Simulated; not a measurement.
# Charge states of H_i in C

An H interstitial, placed in a void with 10 neighbours (H_i) in C (Fd3̄m), in a supercell of 128 atoms, by r²SCAN, at geometries from PBEsol. Formation energies are given with chemical potentials of the pure elements. The solid line is the lowest formation energy, dotted lines continue each charge state, and the slope is the charge.

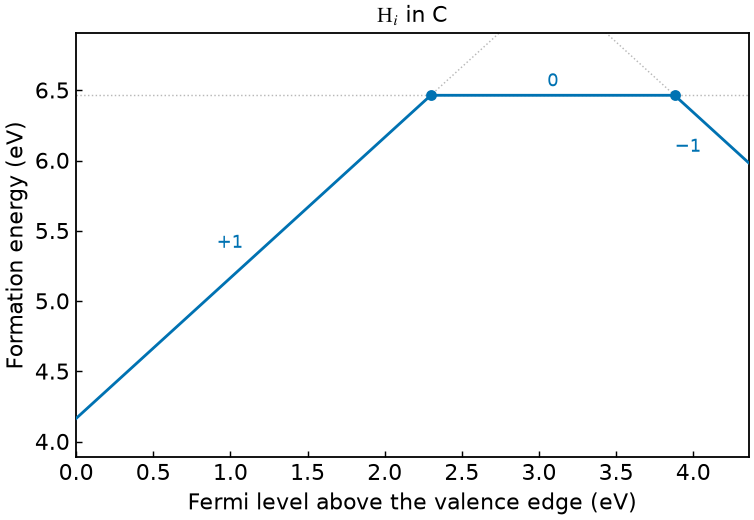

**Which charge state is the lowest with the Fermi level 2.6 eV above the valence edge, and what does the defect cost there?** 0, at 6.46 eV.

**Where is the level ε(0/−1)?** 3.88 eV above the valence edge, which is 0.48 eV below the conduction edge.

Charge states from +1 to −1 were run. Only this site was run; in some charge states another one may be lower. Charged states carry corrections for the periodic images and the potential's zero, of up to 0.42 eV. The gap is 4.36 eV in r²SCAN, as a rule still less than the measured one. The chemical potential of H is that of the pure element; where a compound with the host's elements holds it more firmly, the true limit is lower, which raises all these energies alike and leaves the levels alone.

Unless a measurement is named, the values are calculated.

Measured cost of this study's runs, whether or not they are used above, all on 8 threads of Arm Neoverse V2, shared host:

| run | level | formula | atoms | charge | k-mesh | cutoff | wall time |
| --- | --- | --- | --- | --- | --- | --- | --- |
| SCF | r2SCAN | HC128 | 129 | -1 | 2×2×2 | 500 eV | 1.7 min |
| SCF and fields at the nuclei | r2SCAN, spin-polarised | HC128 | 129 | 0 | 2×2×2 | 500 eV | 4.5 min |
| SCF | r2SCAN | HC128 | 129 | +1 | 2×2×2 | 500 eV | 92 s |
| SCF | r2SCAN | C | 128 | 0 | 2×2×2 | 500 eV | 19 s |
| SCF and bands | r2SCAN | C | 2 | 0 | 13×13×13 | 500 eV | 1.4 s |
| place-levels (post-processing) | r2SCAN | HC128 | 129 | 0 | – | – | 0.41 s |

Each time is that of one step. Some steps read the files of earlier runs, which need not all be listed here.
